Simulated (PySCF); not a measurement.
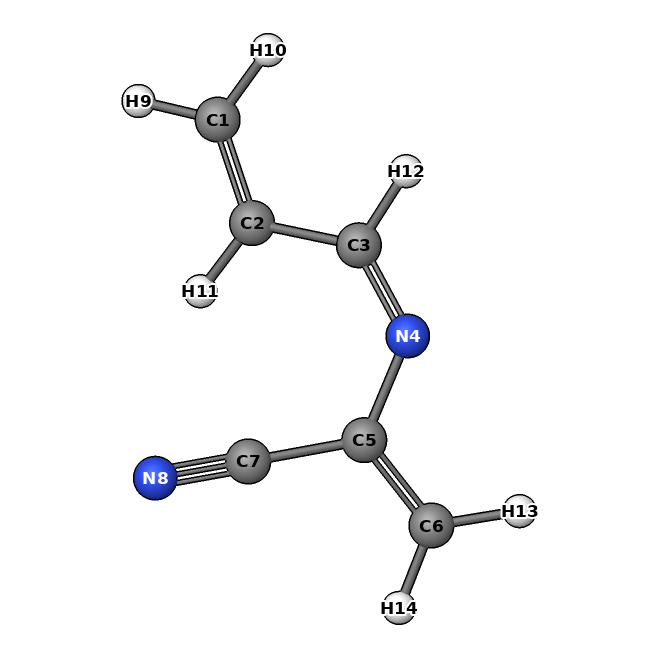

The questions are on ESP-fitted charges. Computed geometry: PBE0-D3(BJ)/def2-SVP optimisation. No frequency run is at hand to confirm it as a minimum. Properties computed with PBE0/pcSseg-1 in acetone (IEF-PCM) (PySCF 2.14.0).

Which atom carries the highest charge (most positive or least negative)?

Answer. C3 (0.42 e).

And the lowest?

Answer. N4 (−0.67 e).

Give the ESP-fitted charges atom by atom.

| atom | value (e) |
| --- | --- |
| C1 | −0.41 |
| C2 | −0.19 |
| C3 | 0.42 |
| N4 | −0.67 |
| C5 | 0.40 |
| C6 | −0.54 |
| C7 | 0.32 |
| N8 | −0.51 |
| H9 | 0.23 |
| H10 | 0.21 |
| H11 | 0.18 |
| H12 | 0.07 |
| H13 | 0.26 |
| H14 | 0.24 |

The PBE0/pcSseg-1 NMR shielding run behind this (14 atoms in its input) needed 20 s of wall time on one thread (processor not recorded).
